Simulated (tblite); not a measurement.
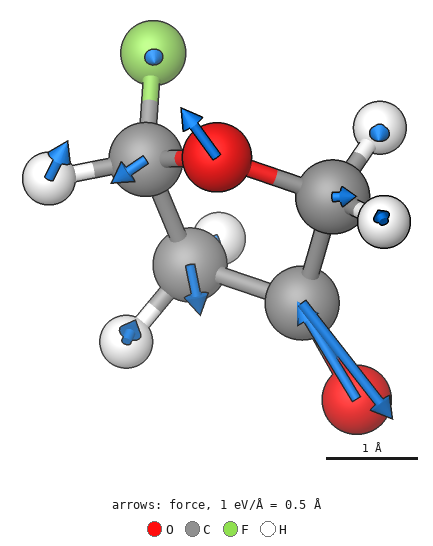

Starting geometry of C₄H₅FO₂ with the computed forces as blue arrows. The picture is a ball-and-stick view, seen at a tilt.

Theory: GFN2-xTB geometry optimisation, gas phase in tblite. 

What follows when this structure is relaxed?

Answer. It isn't relaxed: the largest force vector, on a C atom, is 3.32 eV/Å. The final displacements have little in common with the starting forces (cosine between the two patterns 0.17). An O atom moves most after the best rigid fit: 0.67 Å. By element the largest moves are O 0.67 Å, H 0.49 Å, F 0.27 Å, C 0.21 Å. Among the contacts that change: C–O 1.231 → 1.195 Å, C–H 1.117 → 1.098 Å, C–O 1.401 → 1.418 Å, C–C 1.502 → 1.518 Å. Among the angles between lasting bonds that change: C–C–H 105.5° → 116.1°, C–C–O 100.9° → 106.5°, C–C–H 106.5° → 111.4°. Among other motions, torsion angles change about C–C by about 30°, C–C by about 25°. The energy falls by 8.56 kcal/mol in 52 geometry steps. Cost: 0.18 s on 1 thread of Arm Neoverse V2, on a shared host.
